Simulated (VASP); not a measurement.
**Ag16H2C: core-level shifts**

Aim: how the core levels of Ag16H2C differ from atom to atom, with and without the screening of the hole.

Method: PBE; plane waves and PAW (H, C, Ag), in the first sound run; inputs show where later runs differ, in VASP 6.6.1.

**1. The starting structure**

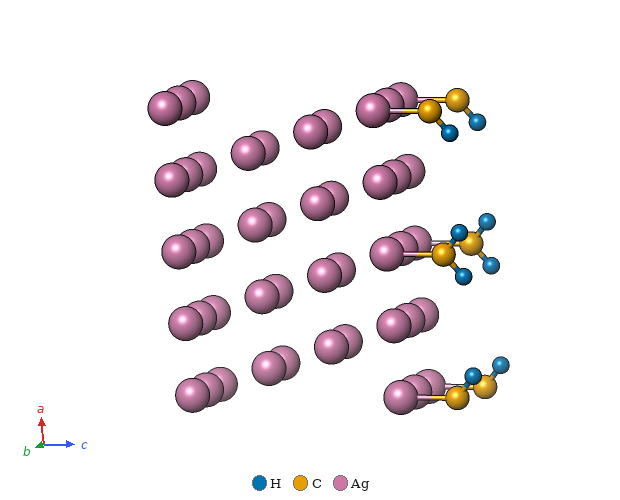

The cell as given, from the side, with the c axis across the page (hydrogen blue, carbon orange, silver pink). 2×1×1 cells are drawn. Some periodic images of atoms are drawn too.

The cell holds 19 atoms: 2 H, 1 C and 16 Ag. Its edges and angles: a = 5.869 Å, b = 5.869 Å, c = 24.758 Å, α = 90.0°, β = 90.0°, γ = 60.0°. It derives from Ag. Adsorbate: added CH2, site ontop, coverage in monolayers 0.25, cell 2x2, faces one. Regions: adsorbate, 3 atoms (2 H and 1 C); layer 1, 4 atoms (4 Ag); layer 2, 4 atoms (4 Ag); layer 3, 4 atoms (4 Ag); other layers, 4 atoms (4 Ag). Vacuum lies along c.

**2. Relaxation**

The free atoms are relaxed first inside the given cell, which is kept (ISIF = 0), since local probes depend on the positions.

Input file INCAR:

```
SYSTEM = Ag16H2C
PREC = Normal
ENCUT = 400
EDIFF = 1E-05
NELM = 100
ISMEAR = 0
SIGMA = 0.1
LREAL = Auto
ALGO = Fast
GGA = PE
NBANDS = 112
LASPH = .TRUE.
LWAVE = .FALSE.
LCHARG = .FALSE.
KPAR = 2
NCORE = 4
IBRION = 2
NSW = 50
ISIF = 0
EDIFFG = -0.05
```

Input file POSCAR:

```
Ag16H2C
1.0
    5.8689862838      0.0000000000      0.0000000000
    2.9344931419      5.0826912163      0.0000000000
    0.0000000000      0.0000000000     24.7580108514
H C Ag
2 1 16
Selective dynamics
Direct
    0.1539626590      0.0000000000      0.6970677470  T T T
    0.8478128480      0.0000000000      0.6970677470  T T T
    0.0009059980      0.0000000000      0.6720253480  T T T
    0.0000000000      0.0000000000      0.5932629620  T T T
    0.5000000000      0.0000000000      0.5932629620  T T T
    0.0000000000      0.5000000000      0.5932629620  T T T
    0.5000000000      0.5000000000      0.5932629620  T T T
    0.8333333330      0.3333333330      0.4964860590  T T T
    0.3333333330      0.3333333330      0.4964860590  T T T
    0.8333333330      0.8333333330      0.4964860590  T T T
    0.3333333330      0.8333333330      0.4964860590  T T T
    0.1666666670      0.1666666670      0.3997091560  F F F
    0.6666666670      0.1666666670      0.3997091560  F F F
    0.1666666670      0.6666666670      0.3997091560  F F F
    0.6666666670      0.6666666670      0.3997091560  F F F
    0.0000000000      0.0000000000      0.3029322530  F F F
    0.5000000000      0.0000000000      0.3029322530  F F F
    0.0000000000      0.5000000000      0.3029322530  F F F
    0.5000000000      0.5000000000      0.3029322530  F F F
```

Input file KPOINTS:

```
Automatic mesh
0
Gamma
4 4 1
0 0 0
```

PAW data sets: H, C and Ag (PBE family, release 64).

The run is started by

```
$ mpirun -np 8 vasp_std
```

The log of the run:

```text
[banner, memory and clock lines left out]
running    8 mpi-ranks, on    1 nodes
 distrk:  each k-point on    4 cores,    2 groups
 distr:  one band on    4 cores,    1 groups

 POSCAR found type information on POSCAR H C Ag
 POSCAR found :  3 types and      19 ions
 LDA part: xc-table for (Slater+PW92), standard interpolation
 POSCAR, INCAR and KPOINTS ok, starting setup
 FFT: planning ... GRIDC
 FFT: planning ... GRID_SOFT
 FFT: planning ... GRID
 WAVECAR not read
 entering main loop
       N       E                     dE             d eps       ncg     rms          rms(c)
DAV:   1     0.100706128584E+04    0.10071E+04   -0.73274E+04  2264   0.115E+03
DAV:   2    -0.150545029770E+02   -0.10221E+04   -0.96936E+03  2464   0.275E+02
DAV:   3    -0.610634640409E+02   -0.46009E+02   -0.44930E+02  2528   0.543E+01
DAV:   4    -0.621231766940E+02   -0.10597E+01   -0.10561E+01  2480   0.819E+00
DAV:   5    -0.621564764032E+02   -0.33300E-01   -0.33294E-01  2560   0.145E+00    0.212E+01
RMM:   6    -0.577836779414E+02    0.43728E+01   -0.21013E+01  2244   0.140E+01    0.151E+01
RMM:   7    -0.561591748599E+02    0.16245E+01   -0.34892E+00  2241   0.397E+00    0.116E+01
RMM:   8    -0.544912115965E+02    0.16680E+01   -0.11184E+00  2244   0.277E+00    0.664E+00
RMM:   9    -0.541469078133E+02    0.34430E+00   -0.34057E-01  2254   0.150E+00    0.119E+00
RMM:  10    -0.541233054265E+02    0.23602E-01   -0.45591E-02  2244   0.533E-01    0.551E-01
RMM:  11    -0.541179426213E+02    0.53628E-02   -0.72382E-03  2250   0.238E-01    0.229E-01
RMM:  12    -0.541163367690E+02    0.16059E-02   -0.27632E-03  2251   0.123E-01    0.121E-01
RMM:  13    -0.541155612636E+02    0.77551E-03   -0.20966E-03  2273   0.902E-02    0.554E-02
RMM:  14    -0.541155704961E+02   -0.92325E-05   -0.21666E-04  2254   0.390E-02    0.365E-02
RMM:  15    -0.541156000015E+02   -0.29505E-04   -0.27035E-04  2198   0.299E-02    0.215E-02
RMM:  16    -0.541157262815E+02   -0.12628E-03   -0.90232E-05  1761   0.163E-02    0.130E-02
RMM:  17    -0.541159516946E+02   -0.22541E-03   -0.43358E-05  1470   0.109E-02    0.939E-03
RMM:  18    -0.541160453418E+02   -0.93647E-04   -0.19902E-05  1407   0.678E-03    0.388E-03
RMM:  19    -0.541161535008E+02   -0.10816E-03   -0.12753E-05  1345   0.543E-03    0.319E-03
RMM:  20    -0.541162029377E+02   -0.49437E-04   -0.26190E-06   807   0.296E-03    0.192E-03
RMM:  21    -0.541162650326E+02   -0.62095E-04   -0.26400E-06   879   0.286E-03    0.107E-03
RMM:  22    -0.541163107903E+02   -0.45758E-04   -0.21197E-06   741   0.248E-03    0.704E-04
RMM:  23    -0.541163306427E+02   -0.19852E-04   -0.91954E-07   598   0.214E-03    0.562E-04
RMM:  24    -0.541163365945E+02   -0.59518E-05   -0.28979E-07   434   0.180E-03
   1 F= -.54116337E+02 E0= -.54098324E+02  d E =-.541163E+02
 curvature:   0.00 expect dE= 0.000E+00 dE for cont linesearch  0.000E+00
 trial: gam= 0.00000 g(F)=  0.117E+00 g(S)=  0.000E+00 ort = 0.000E+00 (trialstep = 0.100E+01)
 search vector abs. value=  0.117E+00
 bond charge predicted
       N       E                     dE             d eps       ncg     rms          rms(c)
DAV:   1    -0.541278883077E+02   -0.11558E-01   -0.27016E+01  2280   0.130E+01    0.106E+00
RMM:   2    -0.541476554475E+02   -0.19767E-01   -0.21319E-01  2244   0.160E+00    0.106E+00
RMM:   3    -0.541465441527E+02    0.11113E-02   -0.30255E-02  2253   0.584E-01    0.615E-01
RMM:   4    -0.541506558921E+02   -0.41117E-02   -0.93745E-03  2260   0.287E-01    0.584E-01
RMM:   5    -0.541446540978E+02    0.60018E-02   -0.41637E-03  2268   0.159E-01    0.970E-02
RMM:   6    -0.541446592603E+02   -0.51624E-05   -0.64153E-04  2257   0.771E-02    0.488E-02
RMM:   7    -0.541446492719E+02    0.99883E-05   -0.14324E-04  2216   0.368E-02    0.221E-02
RMM:   8    -0.541446610901E+02   -0.11818E-04   -0.61106E-05  1596   0.184E-02    0.625E-03
RMM:   9    -0.541446650226E+02   -0.39325E-05   -0.80350E-06  1310   0.847E-03
   2 F= -.54144665E+02 E0= -.54126325E+02  d E =-.283284E-01
[... from here on, the cycles between the ionic steps are left out ...]
   3 F= -.54153272E+02 E0= -.54135052E+02  d E =-.369354E-01
   4 F= -.54162342E+02 E0= -.54144297E+02  d E =-.906963E-02
   5 F= -.54166214E+02 E0= -.54148107E+02  d E =-.129418E-01
   6 F= -.54171278E+02 E0= -.54153216E+02  d E =-.506435E-02
   7 F= -.54178378E+02 E0= -.54160416E+02  d E =-.121644E-01
   8 F= -.54182294E+02 E0= -.54164527E+02  d E =-.160798E-01
   9 F= -.54181963E+02 E0= -.54164379E+02  d E =0.330627E-03
  10 F= -.54183623E+02 E0= -.54165944E+02  d E =-.132955E-02
  11 F= -.54185731E+02 E0= -.54168081E+02  d E =-.210824E-02
  12 F= -.54186116E+02 E0= -.54168482E+02  d E =-.249267E-02
  13 F= -.54186388E+02 E0= -.54168786E+02  d E =-.276499E-02
  14 F= -.54187160E+02 E0= -.54169608E+02  d E =-.772220E-03
  15 F= -.54187165E+02 E0= -.54169612E+02  d E =-.776486E-03
  16 F= -.54187727E+02 E0= -.54170192E+02  d E =-.562432E-03
 trial-energy change:   -0.000562  1 .order   -0.000548   -0.000862   -0.000234
 step:   0.7720(harm=  0.7720)  dis= 0.00435  next Energy=   -54.187756 (dE=-0.591E-03)
 bond charge predicted
       N       E                     dE             d eps       ncg     rms          rms(c)
DAV:   1    -0.541877913600E+02   -0.56017E-04   -0.32886E-02  2336   0.490E-01    0.230E-02
RMM:   2    -0.541878283131E+02   -0.36953E-04   -0.20434E-04  2240   0.600E-02    0.329E-02
RMM:   3    -0.541878045822E+02    0.23731E-04   -0.31776E-05  1430   0.210E-02    0.137E-02
RMM:   4    -0.541878040330E+02    0.54917E-06   -0.65345E-06  1237   0.850E-03
  17 F= -.54187804E+02 E0= -.54170280E+02  d E =-.639319E-03
 curvature:  -0.77 expect dE=-0.299E-03 dE for cont linesearch -0.825E-05
 trial: gam= 0.17877 g(F)=  0.389E-03 g(S)=  0.000E+00 ort = 0.181E-03 (trialstep = 0.605E+00)
 search vector abs. value=  0.551E-03
 reached required accuracy - stopping structural energy minimisation
```

It took 2.8 min on 8 MPI ranks of Intel Xeon 6975P-C (Granite Rapids), shared host; peak memory 2 GiB.

Lines that name or quote the potential files are left out of all logs, and their timing lines are given in words.

From OUTCAR (step 2):

```text
ion  position               nearest neighbor table
   1  0.154  0.000  0.697-   3 1.09
   2  0.848  0.000  0.697-   3 1.09
   3  0.001  0.000  0.672-   1 1.09   2 1.09   4 1.95
   4  0.000  0.000  0.593-   3 1.95  11 2.93   8 2.93  10 2.93   5 2.93   5 2.93   6 2.93   7 2.93
                             6 2.93   7 2.93
   5  0.500  0.000  0.593-  10 2.93   9 2.93  11 2.93   4 2.93   4 2.93   6 2.93   7 2.93   7 2.93
                             6 2.93
   6  0.000  0.500  0.593-   9 2.93  10 2.93   8 2.93   7 2.93   7 2.93   4 2.93   5 2.93   5 2.93
                             4 2.93
   7  0.500  0.500  0.593-   8 2.93  11 2.93   9 2.93   6 2.93   6 2.93   4 2.93   5 2.93   4 2.93
                             5 2.93
   8  0.833  0.333  0.496-  13 2.93   7 2.93   4 2.93  12 2.93   6 2.93  15 2.93   9 2.93   9 2.93
                            10 2.93  11 2.93  10 2.93  11 2.93
   9  0.333  0.333  0.496-  12 2.93   6 2.93   5 2.93   7 2.93  13 2.93  14 2.93   8 2.93   8 2.93
                            10 2.93  11 2.93  11 2.93  10 2.93
  10  0.833  0.833  0.496-  15 2.93   5 2.93   6 2.93  14 2.93   4 2.93  13 2.93  11 2.93  11 2.93
                             8 2.93   9 2.93   9 2.93   8 2.93
  11  0.333  0.833  0.496-  14 2.93   4 2.93   7 2.93   5 2.93  15 2.93  12 2.93  10 2.93  10 2.93
                             8 2.93   9 2.93   8 2.93   9 2.93
  12  0.167  0.167  0.400-   9 2.93  17 2.93  18 2.93   8 2.93  16 2.93  11 2.93  13 2.93  13 2.93
                            14 2.93  15 2.93  14 2.93  15 2.93
  13  0.667  0.167  0.400-   8 2.93  16 2.93  19 2.93  17 2.93   9 2.93  10 2.93  12 2.93  12 2.93
                            14 2.93  15 2.93  15 2.93  14 2.93
  14  0.167  0.667  0.400-  11 2.93  19 2.93  16 2.93  18 2.93  10 2.93   9 2.93  15 2.93  15 2.93
                            12 2.93  13 2.93  13 2.93  12 2.93
  15  0.667  0.667  0.400-  10 2.93  18 2.93  17 2.93  11 2.93  19 2.93   8 2.93  14 2.93  14 2.93
                            12 2.93  13 2.93  12 2.93  13 2.93
  16  0.000  0.000  0.303-  13 2.93  14 2.93  12 2.93  17 2.93  17 2.93  18 2.93  19 2.93  18 2.93
                            19 2.93
  17  0.500  0.000  0.303-  12 2.93  15 2.93  13 2.93  16 2.93  16 2.93  18 2.93  19 2.93  19 2.93
                            18 2.93
  18  0.000  0.500  0.303-  15 2.93  12 2.93  14 2.93  19 2.93  19 2.93  16 2.93  17 2.93  17 2.93
                            16 2.93
  19  0.500  0.500  0.303-  14 2.93  13 2.93  15 2.93  18 2.93  18 2.93  16 2.93  17 2.93  16 2.93
                            17 2.93

  LATTYP: Found a hexagonal cell.
 ALAT       =     5.8689862839
 C/A-ratio  =     4.2184475570

 Subroutine GETGRP returns: Found  1 space group operations
 (whereof  1 operations were pure point group operations)

The static configuration has the point symmetry C_1 .

 Found     10 irreducible k-points:

   k-points           NKPTS =     10   k-points in BZ     NKDIM =     10   number of bands    NBANDS=    112

   dimension x,y,z NGX =    30 NGY =   30 NGZ =  126
   dimension x,y,z NGXF=    60 NGYF=   60 NGZF=  252

   ENCUT  =  400.0 eV  29.40 Ry    5.42 a.u.   9.57  9.57 40.37*2*pi/ulx,y,z

   NELECT =     182.0000    total number of electrons

 k-points in reciprocal lattice and weights: Automatic mesh
   0.00000000  0.00000000  0.00000000       0.062
   0.25000000  0.00000000  0.00000000       0.125
   0.25000000  0.25000000  0.00000000       0.125
   0.00000000  0.25000000  0.00000000       0.125
   0.50000000  0.00000000  0.00000000       0.062
   0.50000000  0.50000000  0.00000000       0.062
   0.00000000  0.50000000  0.00000000       0.062
   0.50000000  0.25000000  0.00000000       0.125
   0.25000000  0.50000000  0.00000000       0.125
  -0.25000000  0.25000000  0.00000000       0.125

 average (electrostatic) potential at core
       1 -37.1880       2 -37.1943       3 -54.3384       4 -78.9690       5 -78.4408
       6 -78.3698       7 -78.3698       8 -78.5110       9 -78.5261      10 -78.5310
      11 -78.5309      12 -78.5270      13 -78.5268      14 -78.5626      15 -78.5451
      16 -78.4685      17 -78.4216      18 -78.4557      19 -78.4557

 E-fermi :   0.4498

 k-point     1 :       0.0000    0.0000    0.0000
  band No.  band energies     occupation
    ...
     84      -2.2592      2.00000
     85      -2.2368      2.00000
     86      -1.0259      2.00000
     87       0.0413      2.00000
     88       0.2982      1.96796
     89       0.6799      0.00113
     90       0.7037      0.00033
     91       0.8411      0.00000
     92       1.3995      0.00000
     93       1.4327      0.00000
    ...

 k-point     2 :       0.2500    0.0000    0.0000
  band No.  band energies     occupation
    ...
     87      -0.9899      2.00000
     88      -0.5912      2.00000
     89      -0.0020      2.00000
     90       0.2844      1.98064
     91       0.4078      1.44743
     92       0.6612      0.00279
     93       0.9207      0.00000
     94       1.1714      0.00000
     95       1.3806      0.00000
     96       1.9937      0.00000
    ...

 k-point     3 :       0.2500    0.2500    0.0000
  band No.  band energies     occupation
    ...
     87      -0.9897      2.00000
     88      -0.5912      2.00000
     89      -0.0020      2.00000
     90       0.2844      1.98064
     91       0.4078      1.44692
     92       0.6611      0.00280
     93       0.9208      0.00000
     94       1.1715      0.00000
     95       1.3806      0.00000
     96       1.9938      0.00000
    ...

  energy-cutoff  :      400.00
  volume of cell :      738.54
      direct lattice vectors                 reciprocal lattice vectors
     5.868986284  0.000000000  0.000000000     0.170387176 -0.098373082  0.000000000
     2.934493142  5.082691216  0.000000000     0.000000000  0.196746164  0.000000000
     0.000000000  0.000000000 24.758010851     0.000000000  0.000000000  0.040390967

 POSITION                                       TOTAL-FORCE (eV/Angst)
 -----------------------------------------------------------------------------------
      0.91931      0.00062     17.26839        -0.022213      0.003734     -0.031849
      4.96070      0.00058     17.27032         0.002963      0.003588     -0.018561
      0.00443      0.00595     16.66106         0.019085     -0.000209      0.034461
      5.86910      0.00303     14.63514        -0.000261     -0.003257     -0.047176
      5.86917      5.08027     14.54352        -0.000568      0.004210      0.010991
      7.33503      2.54257     14.70341         0.003220     -0.002430     -0.018963
      4.40228      2.54309     14.70333        -0.003265     -0.002672     -0.019534
      5.86899      1.69347     12.26782        -0.000051      0.003931      0.015759
      2.93446      1.70909     12.26378         0.000215     -0.015560     -0.019685
      7.34821      4.22806     12.24027        -0.014125      0.008895     -0.004835
      4.39004      4.22796     12.23957         0.013791      0.009237     -0.003271
      1.46725      0.84712      9.89600         0.043127      0.026811     -0.009916
      4.40174      0.84712      9.89600        -0.042882      0.026183     -0.009942
      2.93449      3.38846      9.89600        -0.000324     -0.055597     -0.024617
      5.86899      3.38846      9.89600         0.000754     -0.004364     -0.011973
      0.00000      0.00000      7.50000        -0.000002      0.012752      0.072240
      2.93449      0.00000      7.50000         0.000258      0.006313      0.049683
      1.46725      2.54135      7.50000        -0.002553     -0.010713      0.018490
      4.40174      2.54135      7.50000         0.002832     -0.010852      0.018698
 -----------------------------------------------------------------------------------
    total drift:                               -0.002605     -0.006924      0.035941

  FREE ENERGIE OF THE ION-ELECTRON SYSTEM (eV)
  ---------------------------------------------------
  free  energy   TOTEN  =       -54.1878040330 eV

  energy  without entropy=      -54.1527568088  energy(sigma->0) =      -54.17028042

 reached required accuracy - stopping structural energy minimisation

[... 3 further parts left out ...]
```

Relaxation path:

```
step  energy less that of the first step (eV)  largest force (eV/Å)
   1                                   0.0000                1.1003
   2                                  -0.0283                1.1165
   3                                  -0.0369                0.5266
   4                                  -0.0460                0.4272
   5                                  -0.0499                0.2389
   6                                  -0.0549                0.2099
   7                                  -0.0620                0.1502
   8                                  -0.0660                0.2327
   9                                  -0.0656                0.3681
  10                                  -0.0673                0.1112
  11                                  -0.0694                0.0778
  12                                  -0.0698                0.0842
  13                                  -0.0701                0.1651
  14                                  -0.0708                0.1094
  15                                  -0.0708                0.1013
  16                                  -0.0714                0.0726
  17                                  -0.0715                0.0734
```

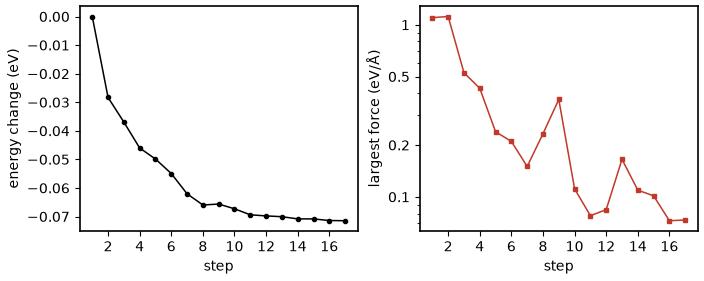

Energy and largest force along the relaxation.

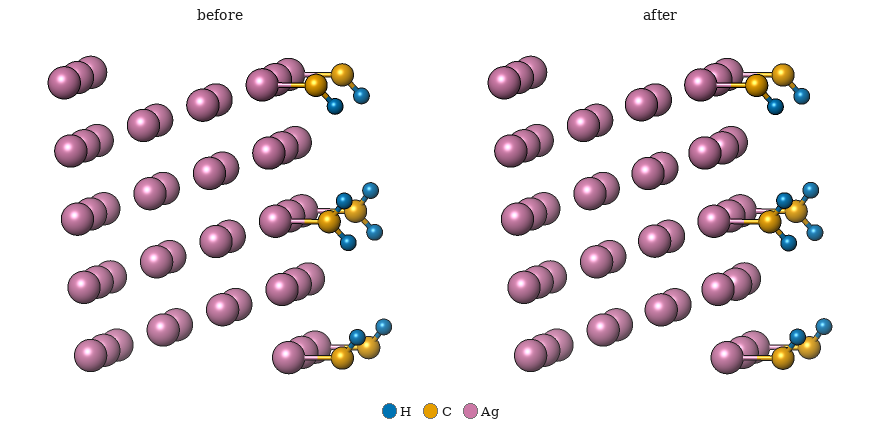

Before and after, at one scale.

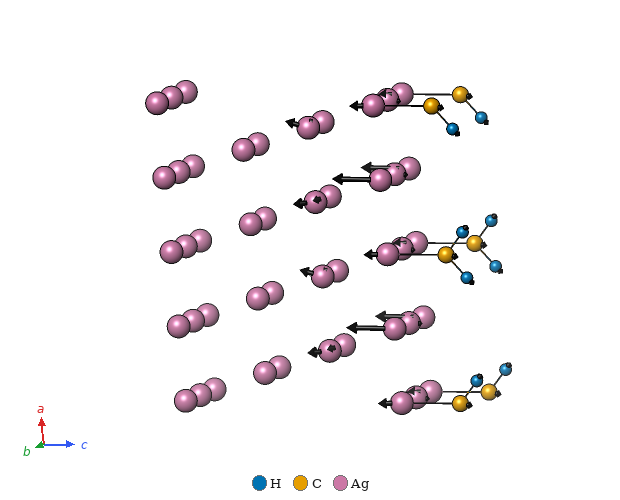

Displacements in the relaxation, exaggerated; the longest in the cell stands for 0.14 Å. 2×1×1 cells are drawn. Some periodic images of atoms are drawn too.

The atoms that moved most (Å):

```
atom      dx      dy      dz  length
 Ag5   0.000  -0.002  -0.144   0.145
Ag11  -0.012  -0.008  -0.052   0.054
Ag10   0.012  -0.008  -0.052   0.054
 Ag4   0.000   0.003  -0.053   0.053
 Ag9   0.000   0.015  -0.028   0.032
 Ag8   0.000  -0.001  -0.024   0.024
  C3  -0.001   0.006   0.023   0.024
  H2  -0.015   0.001   0.012   0.019
```

Final coordinates:

```
H C Ag
1.0
     5.86899    0.00000    0.00000
     2.93449    5.08269    0.00000
     0.00000    0.00000   24.75801
H C Ag
2 1 16
Direct
  0.15658 0.00012 0.69749
  0.84518 0.00011 0.69756
  0.00017 0.00117 0.67296
  0.99972 0.00060 0.59113
  0.50027 0.99952 0.58743
  0.99967 0.50024 0.59389
  0.49992 0.50034 0.59388
  0.83341 0.33318 0.49551
  0.33187 0.33626 0.49535
  0.83611 0.83185 0.49440
  0.33209 0.83183 0.49437
  0.16667 0.16667 0.39971
  0.66667 0.16667 0.39971
  0.16667 0.66667 0.39971
  0.66667 0.66667 0.39971
  0.00000 0.00000 0.30293
  0.50000 0.00000 0.30293
  0.00000 0.50000 0.30293
  0.50000 0.50000 0.30293
```

Numbers from this step:

| Item | Value |
| --- | --- |
| free energy (TOTEN) | -54.1878 eV |
| energy at zero smearing | -54.1703 eV |
| Fermi energy | 0.4498 eV |

The forces on the free atoms are under 0.05 eV/Å, while the fixed ones keep up to 0.073 eV/Å.

(Continued in part 2 of 3.)

[Lines on the potential files, build, host, timing and source positions are cut from VASP's logs without a mark.]

[Logs are printed without paths, hosts, clocks, repeated set-up lines and the standing remarks that a program may print on its own settings, such as how far it seeks lower states.]

[Hosts, paths, dates, database ids (printed as entryN), source tags and the programs' standing remarks are cut or masked in the printed files.]
